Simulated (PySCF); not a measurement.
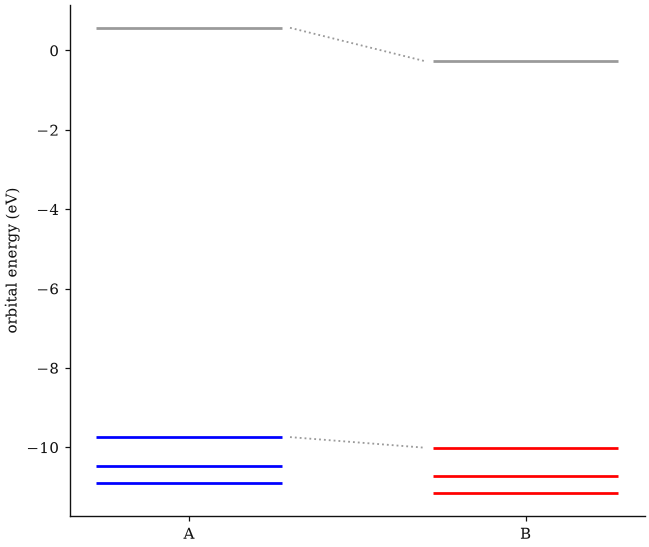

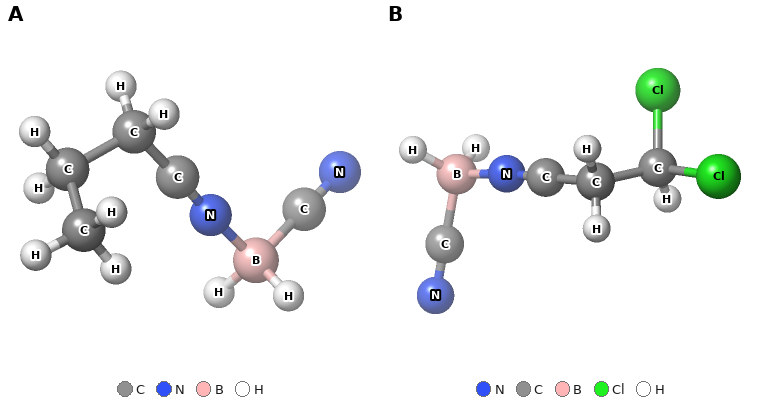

Related molecules: A is C₅H₉BN₂, SMILES CCCC#[N+][BH2-]C#N; B is C₄H₅BCl₂N₂, SMILES N#C[BH2-][N+]#CCC(Cl)Cl. Frontier orbital energies, ωB97X-D/def2-SVPD in PySCF, at a GFN2-xTB geometry (no frequency check); drawn are at most three filled levels and, in grey, the LUMO with any level within 0.03 eV of it; dotted lines join the HOMOs and the LUMOs.

**What does the change do to the frontier levels?**

From A to B the HOMO falls by 0.27 eV and the LUMO falls by 0.84 eV, so the separation goes from 10.31 to 9.74 eV.

Caveats, for all or some of the runs: empty levels above zero depend strongly on the basis; one conformer of a flexible molecule; the tight-binding geometry is rougher than a DFT one and adds to the error.

Of two timed runs behind this (TDDFT wB97X-D/def2-SVPD; inputs of 14 to 17 atoms), the shorter took 77 s of wall time and the longer 1.8 min, on one thread of Arm Neoverse V1. The hosts were shared, so the times are rough.
